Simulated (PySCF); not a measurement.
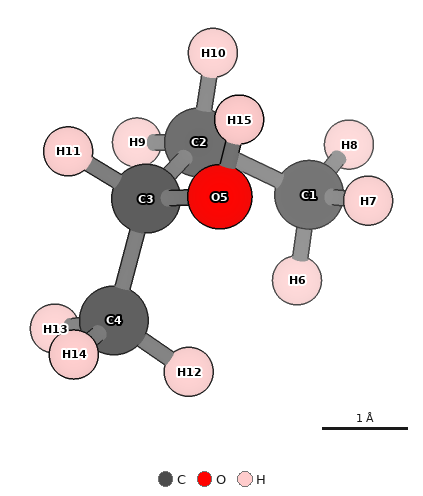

Fig. 1: The structure as given in the input (ball-and-stick view, seen at a tilt; atoms are numbered from 1 in the order of the input). Bond lengths as drawn: C–C 1.52 to 1.53 Å, C–H 1.10 to 1.11 Å, C–O 1.41 Å and H–O 0.96 Å.

# C₄H₁₀O: NMR shielding calculation

- system: C₄H₁₀O
- method: GIAO WP04/pcSseg-1 NMR shielding, non-relativistic, IEF-PCM chloroform (PySCF 2.14.0)

The geometry comes from this level: PBE0-D3(BJ)/def2-SVP. Figures and captions count atoms from 1; the log counts them from 0 in places.

**Output**
```
coarse grid: 11632 points
cycle   1  E = -239.1167528798  dE =  2.709e-01  |g| = 1.013e+00  |ddm| = 3.212e+00
cycle   2  E = -238.8838817347  dE =  2.329e-01  |g| = 1.478e+00  |ddm| = 1.930e+00
cycle   3  E = -239.3133124134  dE = -4.294e-01  |g| = 1.393e-01  |ddm| = 1.372e+00
cycle   4  E = -239.3164080968  dE = -3.096e-03  |g| = 5.966e-02  |ddm| = 1.295e-01
cycle   5  E = -239.3172393988  dE = -8.313e-04  |g| = 7.698e-03  |ddm| = 4.806e-02
cycle   6  E = -239.3172514379  dE = -1.204e-05  |g| = 1.873e-03  |ddm| = 7.330e-03
cycle   7  E = -239.3172521272  dE = -6.893e-07  |g| = 6.647e-04  |ddm| = 1.638e-03
final grid: 109760 points
cycle   8  E = -239.3778455438  dE = -5.691e-05  |g| = 9.249e-03  |ddm| = 2.808e-02
cycle   9  E = -239.3778273121  dE =  1.823e-05  |g| = 1.306e-02  |ddm| = 1.556e-02
cycle  10  E = -239.3778654548  dE = -3.814e-05  |g| = 1.142e-03  |ddm| = 9.155e-03
cycle  11  E = -239.3778656784  dE = -2.236e-07  |g| = 2.636e-04  |ddm| = 8.922e-04
cycle  12  E = -239.3778656915  dE = -1.305e-08  |g| = 3.620e-05  |ddm| = 2.098e-04
cycle  13  E = -239.3778656918  dE = -2.548e-10  |g| = 1.052e-05  |ddm| = 4.012e-05
```

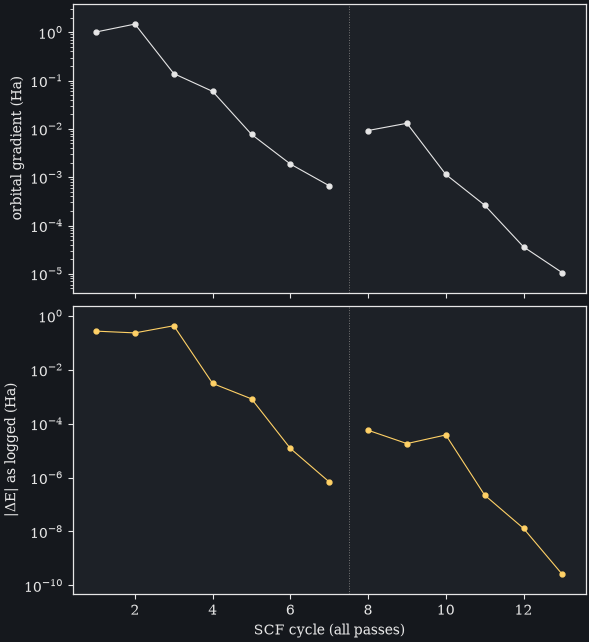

Fig. 2: Convergence of the self-consistent field: orbital gradient and size of the energy change against the SCF cycle. The dotted line marks the change from a coarse to the final integration grid. The first 7 cycles use a coarse grid, the final grid takes over at cycle 8, and the field converges after 13 cycles in all.

```
converged SCF energy = -239.3778656918

GIAO shielding tensors (ppm)
atom      isotropic    diamagn.    paramagn.     s11        s22        s33       span
  0 C      163.341     248.329     -84.987    156.865    161.957    171.203     14.338
  1 C      137.855     250.249    -112.394    126.747    132.262    154.555     27.809
  2 C      101.101     245.111    -144.010     78.325     90.721    134.257     55.932
  3 C      151.699     248.633     -96.934    133.981    149.630    171.486     37.505
  4 O      272.152     393.761    -121.609    218.151    249.353    348.951    130.799
  5 H       30.612      31.319      -0.707     26.084     29.881     35.870      9.787
  6 H       30.306      31.177      -0.871     25.841     30.065     35.011      9.169
  7 H       30.796      28.725       2.072     26.714     28.225     37.450     10.736
  8 H       30.260      32.052      -1.791     26.898     28.544     35.339      8.441
  9 H       30.176      31.886      -1.710     26.111     29.099     35.317      9.206
 10 H       27.732      30.966      -3.234     25.055     26.248     31.893      6.838
 11 H       30.263      31.544      -1.282     26.516     30.256     34.016      7.500
 12 H       30.785      30.440       0.345     26.935     28.718     36.702      9.767
 13 H       30.281      28.778       1.503     26.623     28.091     36.131      9.508
 14 H       31.005      32.911      -1.906     22.632     27.142     43.240     20.608
```

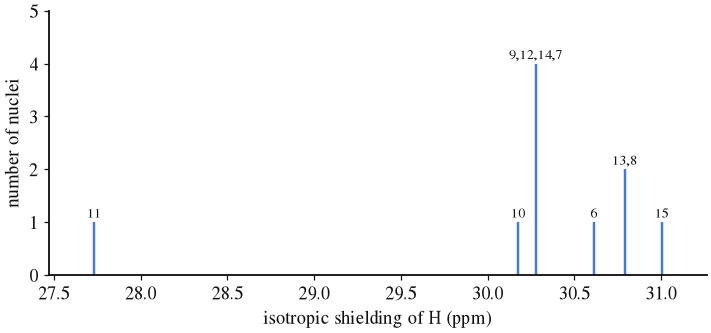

Fig. 3: Isotropic shieldings of the hydrogen nuclei in this fixed geometry, labelled by atom number; shielding grows to the right, so chemical shift grows to the left. The least shielded is H11 (27.7 ppm), the most shielded H15 (31.0 ppm).

This output came from the following input.

**The input**
```
{"job": {"xc": "WP04", "basis": "pcSseg-1", "solvent": "chloroform", "kind": "nmr", "pop": false}, "charge": 0, "multiplicity": 1}
C      1.682625    -0.106384     0.021257
C      0.488638     0.133549    -0.889021
C     -0.838111     0.337699    -0.152670
C     -1.277809    -0.864310     0.658710
O     -0.768243     1.428691     0.741272
H      1.610153    -1.070512     0.547370
H      1.745282     0.683345     0.784977
H      2.624435    -0.111405    -0.547486
H      0.371770    -0.696867    -1.606547
H      0.672834     1.032301    -1.506686
H     -1.614888     0.529154    -0.922805
H     -0.556860    -1.077962     1.461660
H     -1.372298    -1.756664     0.022484
H     -2.250887    -0.663003     1.129083
H     -0.521052     2.210357     0.236490
```

The first line tells a small driver script what to run in PySCF; the rest is the geometry in Å.

Launch command:
```bash
OMP_NUM_THREADS=1 python <driver script> task.json out
```

**Key numbers**

```tsv
quantity	value
outcome	converged
total energy	−239.377866 hartree
HOMO	−8.80 eV
LUMO	−0.16 eV
dipole moment	1.92 D
isotropic shielding, C	101.1 to 163.3 ppm
isotropic shielding, O	272.2 ppm
isotropic shielding, H	27.7 to 31.0 ppm
hardware	1 CPU thread, shared host
wall time	10 s
peak memory	0.8 GiB
```

Hardware: one thread of Arm Neoverse V2. The machine was shared with other jobs.
